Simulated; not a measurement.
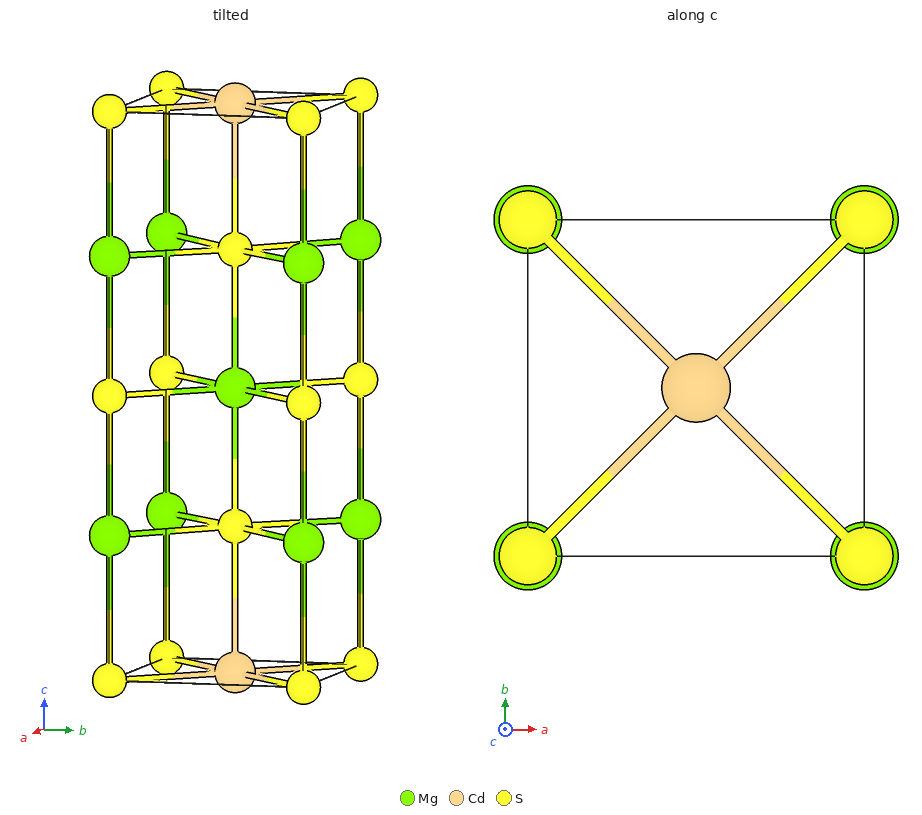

Drawn in the ball-and-stick manner and seen slightly off an axis and along the c axis. One conventional unit cell is framed, with atoms on its boundary repeated. Cell: a = 3.75 Å, b = 3.75 Å, c = 10.63 Å, α = 90.00°, β = 90.00°, γ = 90.00°.

Its origin is a structure type filled with these elements by a generator (whether the compound takes this form wasn't checked). Earlier steps of the study may have refined or changed the cell and positions. The program was used for an electronic-structure calculation on it.

Question: State composition, symmetry and coordination.

Answer: Chemical formula Mg₃CdS₄. Space group: P4/mmm (No. 123). Lattice: primitive tetragonal. It has 8 atoms to the cell (3 Mg, 1 Cd, 4 S). Mg sits among six S in an octahedral arrangement at about 2.6 to 2.7 Å. The neighbours of Cd are six S in an octahedral arrangement at about 2.7 Å. S takes three kinds of site: 1a with four Cd and two Mg in an octahedral arrangement (about 2.7 Å to Cd, 2.7 Å to Mg); 2h with five Mg and one Cd in an octahedral arrangement (about 2.6 to 2.7 Å to Mg, 2.7 Å to Cd); 1b with six Mg in an octahedral arrangement at about 2.6 Å. The bonds build a three-dimensional framework.

Calculation details: DFT PBE, scalar-relativistic, plane waves, PAW; plane waves to 420 eV, k-grid 8×8×4, Gaussian smearing of 0.02 eV, no spin polarisation.

Question: Predict the gap.

Answer: A semiconductor at this level, with a gap of 1.05 eV, indirect.

Question: What charge does Bader's analysis assign to each element?

Answer: Mg +1.67 e; Cd +0.93 e; S -1.67 to -1.16 e.

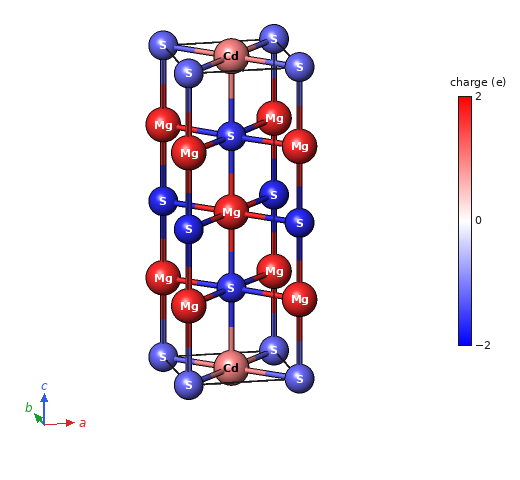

The atoms coloured by those charges. The run's cell of 8 atoms is drawn.

Question: Do the forces and the stress vanish for this geometry?

Answer: Yes. All forces vanish to within 0.01 eV/Å. The pressure is 0.0 GPa, close to zero.

The PBE single point behind this (8 atoms in its input) took 90 s on one thread of Intel Xeon 6975P-C (Granite Rapids), with a peak memory of 0.86 GiB. Launch command: `dft run input.yaml --threads 1 --pin off --max-ram 2560MiB --backend cpu --events-out ev --progress --plain --runs-dir out`. The host was shared, so the time is rough. The program was a development build.
